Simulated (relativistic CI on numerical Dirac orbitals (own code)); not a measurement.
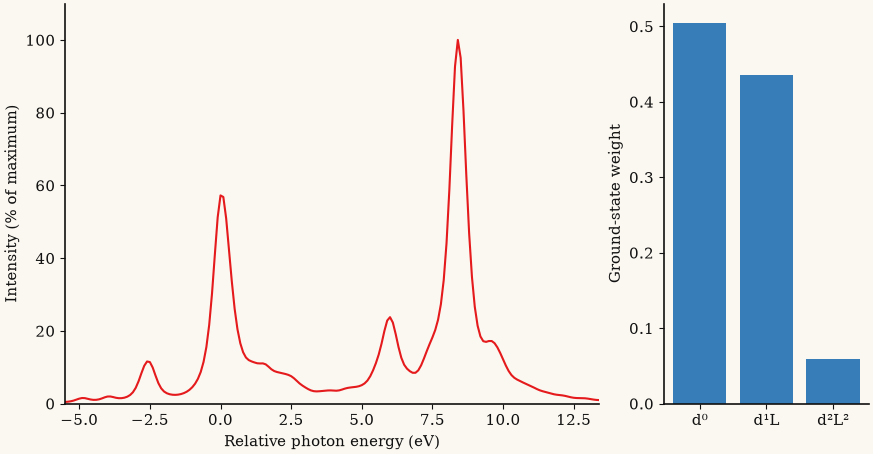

L₂,₃ X-ray absorption of nominal Cr⁶⁺ (d⁰) with Δ = 3, U_dd = 6.7, U_pd = 7.4, 10Dq = 1.4 (ligand 1.3), V(eg) = 2.1, V(t2g) = −0.98 eV, final-state hopping scaled by 1. Charge-transfer multiplet model of a cubic metal–ligand cluster, up to 2 ligand holes (L), atomic integrals computed for Dirac–Coulomb–Breit ions and scaled by 0.8, 20 K, Voigt broadening (Lorentzian 0.4 eV, Gaussian 0.3 eV). Energies are counted from the highest peak in the lower part of the range.

**What does the figure show?**

The main maxima lie at −2.6 eV (12), 0.0 eV (57), 6.0 eV (24) and 8.4 eV (100), heights in % of the largest. The ground state is 50 % d⁰, 44 % d¹L and 6 % d²L², with 0.55 d electrons and S = 0.00.
